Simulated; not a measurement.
Geometry relaxation, with input and output: Si$_{2}$H$_{7}$ClO (part 1 of 2)

- system: Si$_{2}$H$_{7}$ClO
- method: RKS PBE0-D4/def2-SVP

The input holds or restrains some coordinates. It belongs to a series of runs on one base structure; here: pulled along the bonds that form and break, towards end B. Figures and captions count atoms from 1; the log counts them from 0 in places.

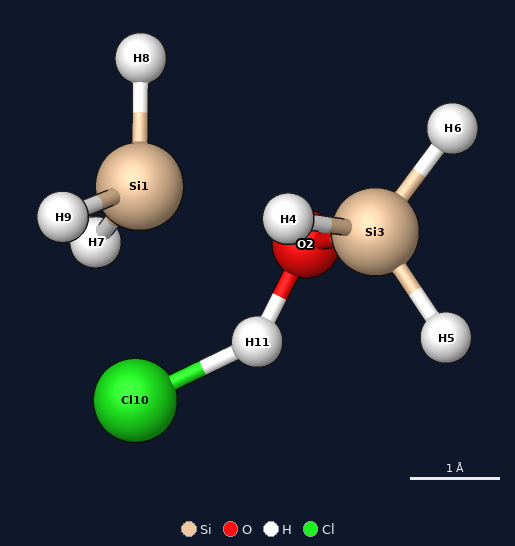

**Figure 1.** The structure as given in the input (ball-and-stick view, seen at an oblique angle; atoms are numbered from 1 in the order of the input). Bond lengths as drawn: Cl–H 1.54 Å, H–O 1.24 Å, H–Si 1.46 Å and O–Si 1.68 Å.

## Input
```yaml
crystal:
  periodic: [false, false, false]
  atoms:
    - { symbol: Si, position_ang: [0.0, 0.0, 0.0] }
    - { symbol: O, position_ang: [0.0, 0.0, 2.03] }
    - { symbol: Si, position_ang: [-1.3147, -0.4067, 2.9936] }
    - { symbol: H, position_ang: [-2.239, -1.2403, 2.2304] }
    - { symbol: H, position_ang: [-0.8506, -1.1432, 4.1657] }
    - { symbol: H, position_ang: [-1.9987, 0.8095, 3.4233] }
    - { symbol: H, position_ang: [1.3768, 0.0, -0.4862] }
    - { symbol: H, position_ang: [-0.6877, 1.1914, -0.4862] }
    - { symbol: H, position_ang: [-0.6877, -1.1914, -0.4862] }
    - { symbol: Cl, position_ang: [1.2683, -1.9259, 0.7662] }
    - { symbol: H, position_ang: [0.6739, -1.0233, 1.8701] }
basis:
  gaussian: { orbitals: def2-SVP }
hamiltonian:
  xc: pbe0
  dispersion: d4
relax:
  f_tol: 0.15
  max_steps: 25
  restrain:
    - { distance: [0, 9], at: 2.13, k: 30.0 }
    - { distance: [10, 1], at: 1.01, k: 30.0 }
    - { distance: [0, 1], at: 2.88, k: 30.0 }
    - { distance: [10, 9], at: 2.57, k: 30.0 }
output:
  orbitals: {}
```

Machine: 2 threads of AMD EPYC (Zen 5), 32 GiB of memory available, shared host.

Command:
```bash
dft run input.yaml --threads 2 --pin off --max-ram 3072MiB --backend cpu --events-out ev --progress --plain --runs-dir out
```

## Output
```
The last accepted step is kept in [file] (removed where the run ends without a failure and the disk answers)
Engine: dft, x86_64-unknown-linux-gnu
Functional definition: PBE0
  parameter a = 0.25
  parameter kappa = 0.804
  parameter beta = 0.06672455060314922
  exchange = (1 - a)*pbe_x(kappa = kappa, mu = beta*pi^2/3) + a*exact_x
  correlation = pbe_c(beta = beta)
1036 factors; integrals over basis functions are off by at most 4.6e-4 eV
mean field evaluation 1: about -30412.4517 eV, gradient 3.8e1 eV
mean field evaluation 2: about -30407.4752 eV, gradient 6.4e1 eV
mean field evaluation 4: about -30414.9711 eV, gradient 1.8e0 eV
mean field evaluation 8: about -30414.9788 eV, gradient 5.2e-2 eV
mean field -30414.97881410 eV, -1117.7298554050 hartree, gradient 1.8e-5 eV, S^2 0.000000; 0 other end points of the search recorded, 0 dependent functions left out
the calculation of the forces begins
reference -30414.97884193 eV, -1117.7298564278 hartree; 30, 30 occupied and 73, 73 virtual orbitals, 1036 factors
relax step   1: F+E_penalty+E_count = -30415.20411802 eV  Δ(F+E_penalty+E_count) = +0.000e0 eV  max|allowed force component| = 2.386e0 eV/Å  E_restraint = 28.71469838 eV  max|allowed force component, restraints' pulls added| = 2.420e1 eV/Å  Δτ_max = 0.0000 Å  (24 SCF iters, accepted)
  distance Si 0 - Cl 9 = 2.4300 Å
  distance H 10 - O 1 = 1.2357 Å
  distance Si 0 - O 1 = 2.0300 Å
  distance H 10 - Cl 9 = 1.5449 Å
these checks for a lower state are left out or cut short: starts, cluster_reference, orbital_swaps, neighbouring_geometries, increment
1036 factors; integrals over basis functions are off by at most 4.3e-4 eV
mean field evaluation 16: about -30413.6981 eV, gradient 1.5e1 eV
mean field -30414.63073294 eV, -1117.7170636586 hartree, gradient 8.5e-6 eV, S^2 0.000000; 0 other end points of the search recorded, 0 dependent functions left out
[... from here on the field's lines of each further geometry are left out, up to the last ...]
relax step   2: F+E_penalty+E_count = -30414.84910045 eV  Δ(F+E_penalty+E_count) = +3.550e-1 eV  max|allowed force component| = 2.917e0 eV/Å  E_restraint = 13.08203471 eV  max|allowed force component, restraints' pulls added| = 1.578e1 eV/Å  Δτ_max = 0.1949 Å  (29 SCF iters, accepted)
relax step   3: F+E_penalty+E_count = -30414.55207867 eV  Δ(F+E_penalty+E_count) = +2.970e-1 eV  max|allowed force component| = 2.147e0 eV/Å  E_restraint = 4.09840953 eV  max|allowed force component, restraints' pulls added| = 8.445e0 eV/Å  Δτ_max = 0.1947 Å  (27 SCF iters, accepted)
relax step   4: F+E_penalty+E_count = -30414.74309810 eV  Δ(F+E_penalty+E_count) = -1.910e-1 eV  max|allowed force component| = 1.384e0 eV/Å  E_restraint = 0.28852419 eV  max|allowed force component, restraints' pulls added| = 1.485e0 eV/Å  Δτ_max = 0.1986 Å  (27 SCF iters, accepted)
relax step   5: F+E_penalty+E_count = -30415.46026770 eV  Δ(F+E_penalty+E_count) = -7.172e-1 eV  max|allowed force component| = 1.192e0 eV/Å  E_restraint = 0.03606728 eV  max|allowed force component, restraints' pulls added| = 9.949e-1 eV/Å  Δτ_max = 0.1998 Å  (27 SCF iters, accepted)
relax step   6: F+E_penalty+E_count = -30416.09682176 eV  Δ(F+E_penalty+E_count) = -6.366e-1 eV  max|allowed force component| = 8.657e-1 eV/Å  E_restraint = 0.01682950 eV  max|allowed force component, restraints' pulls added| = 6.508e-1 eV/Å  Δτ_max = 0.1950 Å  (27 SCF iters, accepted)
relax step   7: F+E_penalty+E_count = -30416.58095128 eV  Δ(F+E_penalty+E_count) = -4.841e-1 eV  max|allowed force component| = 7.472e-1 eV/Å  E_restraint = 0.01281882 eV  max|allowed force component, restraints' pulls added| = 4.433e-1 eV/Å  Δτ_max = 0.1999 Å  (26 SCF iters, accepted)
relax step   8: F+E_penalty+E_count = -30416.81504678 eV  Δ(F+E_penalty+E_count) = -2.341e-1 eV  max|allowed force component| = 9.443e-1 eV/Å  E_restraint = 0.01156215 eV  max|allowed force component, restraints' pulls added| = 4.313e-1 eV/Å  Δτ_max = 0.1949 Å  (26 SCF iters, accepted)
relax step   9: F+E_penalty+E_count = -30416.86148994 eV  Δ(F+E_penalty+E_count) = -4.644e-2 eV  max|allowed force component| = 9.880e-1 eV/Å  E_restraint = 0.02191698 eV  max|allowed force component, restraints' pulls added| = 1.864e-1 eV/Å  Δτ_max = 0.2000 Å  (23 SCF iters, accepted)
relax step  10: F+E_penalty+E_count = -30416.91459943 eV  Δ(F+E_penalty+E_count) = -5.311e-2 eV  max|allowed force component| = 9.021e-1 eV/Å  E_restraint = 0.02552383 eV  max|allowed force component, restraints' pulls added| = 1.220e-1 eV/Å  Δτ_max = 0.2000 Å  (22 SCF iters, accepted)
relax step  11: F+E_penalty+E_count = -30416.97267943 eV  Δ(F+E_penalty+E_count) = -5.808e-2 eV  max|allowed force component| = 7.590e-1 eV/Å  E_restraint = 0.03593111 eV  max|allowed force component, restraints' pulls added| = 4.068e-1 eV/Å  Δτ_max = 0.1964 Å  (22 SCF iters, accepted)
relax step  12: F+E_penalty+E_count = -30417.03110539 eV  Δ(F+E_penalty+E_count) = -5.843e-2 eV  max|allowed force component| = 6.735e-1 eV/Å  E_restraint = 0.02137672 eV  max|allowed force component, restraints' pulls added| = 3.888e-1 eV/Å  Δτ_max = 0.1948 Å  (22 SCF iters, accepted)
relax step  13: F+E_penalty+E_count = -30417.09516748 eV  Δ(F+E_penalty+E_count) = -6.406e-2 eV  max|allowed force component| = 7.529e-1 eV/Å  E_restraint = 0.01314999 eV  max|allowed force component, restraints' pulls added| = 3.059e-1 eV/Å  Δτ_max = 0.1955 Å  (25 SCF iters, accepted)
relax step  14: F+E_penalty+E_count = -30417.15530375 eV  Δ(F+E_penalty+E_count) = -6.014e-2 eV  max|allowed force component| = 6.697e-1 eV/Å  E_restraint = 0.01413819 eV  max|allowed force component, restraints' pulls added| = 8.052e-2 eV/Å  Δτ_max = 0.2000 Å  (25 SCF iters, accepted)
relax step  15: F+E_penalty+E_count = -30417.16906105 eV  Δ(F+E_penalty+E_count) = -1.376e-2 eV  max|allowed force component| = 6.954e-1 eV/Å  E_restraint = 0.01206085 eV  max|allowed force component, restraints' pulls added| = 2.233e-1 eV/Å  Δτ_max = 0.1933 Å  (25 SCF iters, accepted)
relax step  16: F+E_penalty+E_count = -30417.17874804 eV  Δ(F+E_penalty+E_count) = -9.687e-3 eV  max|allowed force component| = 7.703e-1 eV/Å  E_restraint = 0.01625859 eV  max|allowed force component, restraints' pulls added| = 1.938e-1 eV/Å  Δτ_max = 0.1654 Å  (23 SCF iters, accepted)
the calculation of the forces begins
reference -30416.97695005 eV, -1117.8032855469 hartree; 30, 30 occupied and 73, 73 virtual orbitals, 1036 factors
relax step  17: F+E_penalty+E_count = -30417.18489703 eV  Δ(F+E_penalty+E_count) = -6.149e-3 eV  max|allowed force component| = 6.308e-1 eV/Å  E_restraint = 0.01559750 eV  max|allowed force component, restraints' pulls added| = 5.620e-2 eV/Å  Δτ_max = 0.0866 Å  (23 SCF iters, accepted)
  distance Si 0 - Cl 9 = 2.1164 Å
  distance H 10 - O 1 = 0.9814 Å
  distance Si 0 - O 1 = 2.8854 Å
  distance H 10 - Cl 9 = 2.5676 Å
1036 factors; integrals over basis functions are off by at most 5.3e-4 eV
mean field evaluation 128: about -30416.9769 eV, gradient 1.3e-3 eV
```

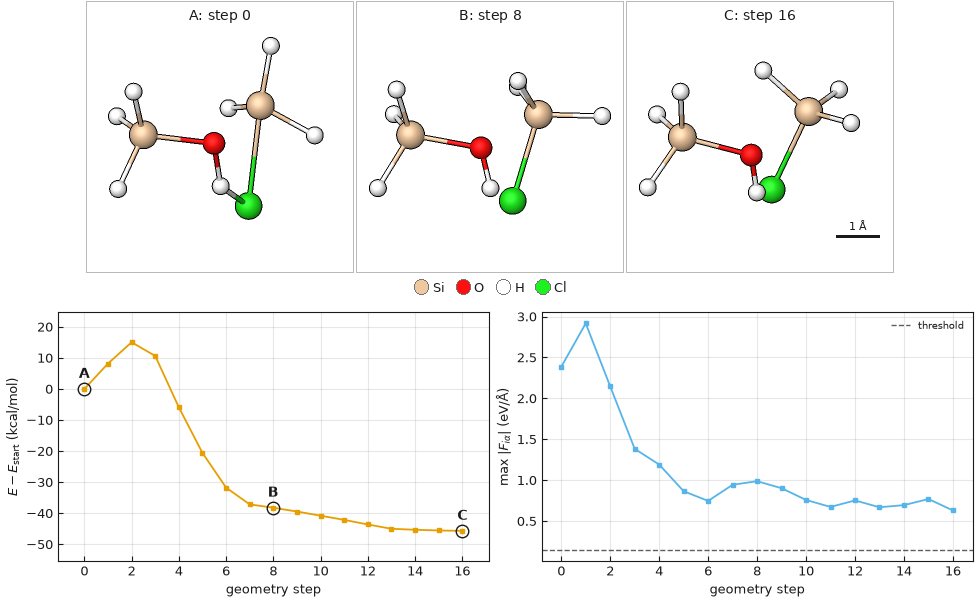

**Figure 2.** Frames of the restrained relaxation (ball-and-stick view, seen at a tilt) above the curves, on which the letters mark them (the first geometry is step 0 here and step 1 in the log).

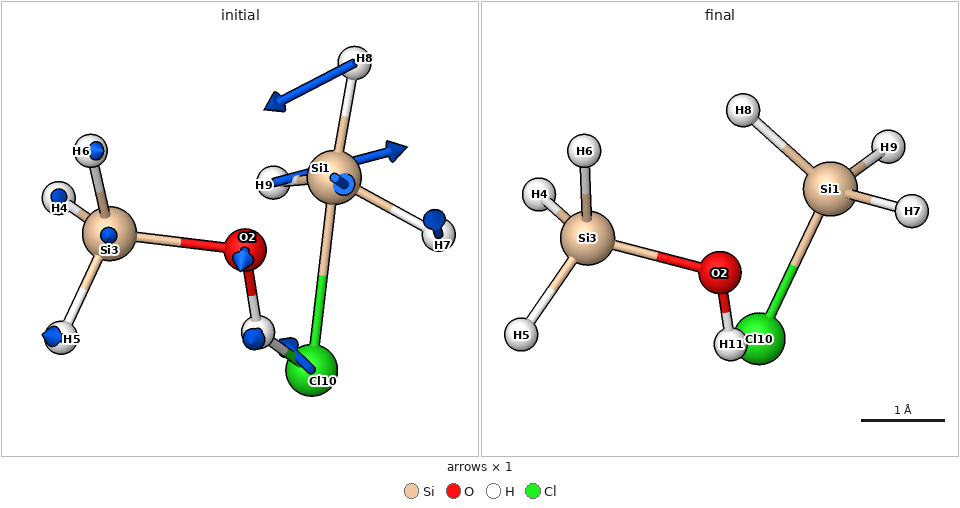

**Figure 3.** Before (left) and after (right) the restrained relaxation, at one scale (ball-and-stick view, seen at a tilt). The blue arrows give the displacements, at true length. The energy falls by 45.7 kcal/mol in 16 geometry steps. The largest force component goes from 2.4 to 0.63 eV/Å. H9 moves most after the best rigid fit: 1.79 Å. By element the largest moves are H 1.79 Å, Cl 0.87 Å, Si 0.65 Å, O 0.39 Å. Among the contacts that change: Cl10–H11 1.545 → 2.568 Å, Si1–Cl10 2.430 → 2.116 Å, O2–H11 1.236 → 0.981 Å, Si3–H4 1.460 → 1.495 Å. Bonds break: Cl10–H11 (1.54 → 2.57 Å). Among the angles that change: H8–Si1–Cl10 176.6° → 110.0°, H7–Si1–Cl10 67.2° → 109.4°, H9–Si1–Cl10 72.8° → 104.5°. (Atoms are counted from 1 in the order of the input.)

```
mean field -30416.97692059 eV, -1117.8032844643 hartree, gradient 3.7e-5 eV, S^2 0.000000; 1 other end points of the search recorded, 0 dependent functions left out
the calculation of the forces begins
reference -30416.97695005 eV, -1117.8032855469 hartree; 30, 30 occupied and 73, 73 virtual orbitals, 1036 factors
Total energy: -30417.18492649 eV, -1117.8109285402 hartree
Atom 0 at     0.091260    -0.485963    -0.494899 Å, force     0.146329    -0.362961     0.001007 eV/Å
Atom 1 at     0.172245     0.075718     2.334189 Å, force     0.553293    -0.630797     0.204837 eV/Å
Atom 2 at    -1.220116    -0.246151     3.212493 Å, force    -0.055332     0.056199     0.024197 eV/Å
Atom 3 at    -2.164057    -1.125143     2.456376 Å, force     0.023136    -0.012561    -0.004945 eV/Å
Atom 4 at    -0.890666    -0.906580     4.513238 Å, force     0.021893    -0.007022    -0.020874 eV/Å
Atom 5 at    -1.873532     1.065855     3.469958 Å, force     0.001289     0.003354    -0.018216 eV/Å
Atom 6 at     1.102730     0.564723    -0.221549 Å, force    -0.015619    -0.004634     0.009561 eV/Å
Atom 7 at    -1.278556    -0.139241    -0.043183 Å, force    -0.016059    -0.002114     0.001700 eV/Å
Atom 8 at     0.064876    -0.775738    -1.957847 Å, force    -0.009106     0.002470     0.001798 eV/Å
Atom 9 at     0.706818    -2.304765     0.395155 Å, force    -0.119503     0.386655    -0.111856 eV/Å
Atom 10 at     0.829597    -0.652615     2.356770 Å, force    -0.530320     0.571412    -0.087210 eV/Å
Dipole moment:    -0.035158     0.075703     0.037197 e Å
```

## Trajectory as extended XYZ (Å, eV, eV/Å), 17 frames, from step=1 to step=17
```
11
Properties=species:S:1:pos:R:3:forces:R:3 step=1 energy=-30415.20412
Si    0.0000    0.0000    0.0000    0.5638  -0.5264   0.9275
O     0.0000    0.0000    2.0300    0.4530  -0.2887  -2.3860
Si   -1.3147   -0.4067    2.9936   -0.4434   0.2208   0.1384
H    -2.2390   -1.2403    2.2304   -0.3904  -0.3685  -0.3510
H    -0.8506   -1.1432    4.1657    0.3514  -0.2723   0.3876
H    -1.9987    0.8095    3.4233   -0.2352   0.5090   0.1328
H     1.3768    0.0000   -0.4862    0.1710   1.2011  -0.4004
H    -0.6877    1.1914   -0.4862   -0.5919   0.8756   0.5783
H    -0.6877   -1.1914   -0.4862   -0.9783   0.1242  -0.2365
Cl    1.2683   -1.9259    0.7662    1.0332  -2.0982   1.5817
H     0.6739   -1.0233    1.8701    0.0669   0.6234  -0.3725
11
Properties=species:S:1:pos:R:3:forces:R:3 step=2 energy=-30414.84910
Si    0.0486   -0.0684   -0.1242    0.0277   0.1624   1.0744
O     0.0192    0.0120    2.1695    2.0914  -1.6494  -2.9166
Si   -1.3388   -0.4102    3.0149   -0.8721  -0.1327   0.8022
H    -2.2438   -1.2452    2.2247   -0.3160  -0.2972  -0.3616
H    -0.8486   -1.1481    4.1737    0.0793  -0.3523   0.5320
H    -2.0044    0.8177    3.4271   -0.3201   0.5201   0.1297
H     1.4012    0.0154   -0.5042    1.2243   1.2493  -0.9796
H    -0.6888    1.1917   -0.4768   -0.1683   0.1655   0.8151
H    -0.7088   -1.2064   -0.5001   -1.4166  -0.5217  -0.6709
Cl    1.3002   -1.9820    0.6064    0.2599  -0.9096   1.5290
H     0.6045   -0.9064    2.0097   -0.5894   1.7657   0.0464
11
Properties=species:S:1:pos:R:3:forces:R:3 step=3 energy=-30414.55208
Si    0.0959   -0.1436   -0.2492   -0.4895   0.8984   1.1412
O     0.0447    0.0148    2.2933    0.6374   0.8398  -2.1466
Si   -1.3573   -0.4154    3.0343   -0.9145  -0.1151   1.0056
H    -2.2474   -1.2488    2.2189   -0.2382  -0.2371  -0.3646
H    -0.8512   -1.1547    4.1837   -0.1717  -0.4649   0.6751
H    -2.0099    0.8250    3.4285   -0.3802   0.4689   0.1368
H     1.4327    0.0344   -0.5261    2.0044   1.4193  -1.3931
H    -0.6852    1.1840   -0.4610    0.2632  -0.5586   0.8379
H    -0.7361   -1.2243   -0.5164   -1.8644  -1.0268  -1.0404
Cl    1.3081   -2.0066    0.4564    0.0445  -0.5714   1.3362
H     0.5464   -0.7947    2.1583    1.1091  -0.6525  -0.1881
11
Properties=species:S:1:pos:R:3:forces:R:3 step=4 energy=-30414.74310
Si    0.1581   -0.2387   -0.3724   -0.4386   0.7819   0.9842
O     0.0504    0.0748    2.4086    0.3240  -0.1803  -1.3836
Si   -1.3968   -0.4128    3.0843    0.0666   0.0948   0.3300
H    -2.2530   -1.2519    2.2084   -0.0554  -0.0525  -0.1420
H    -0.8820   -1.1795    4.2268   -0.3982  -0.3799   0.5602
H    -2.0458    0.8462    3.4415   -0.4590   0.2847   0.2108
H     1.5092    0.1101   -0.6258    0.9977   1.1562  -1.3617
H    -0.6546    1.1243   -0.4062    0.5260  -0.9294   0.6885
H    -0.8166   -1.2585   -0.5943   -1.2627  -0.3425  -1.1321
Cl    1.2841   -2.0174    0.3096    0.0910  -0.4523   1.3764
H     0.5876   -0.7266    2.3402    0.6086   0.0193  -0.1307
```

Run time: the PBE0-D4/def2-SVP relaxation behind this (11 atoms in its input) needed 16 s (wall time) on 2 threads of AMD EPYC 9R45 (Zen 5). The machine was shared, and the program was a development build.
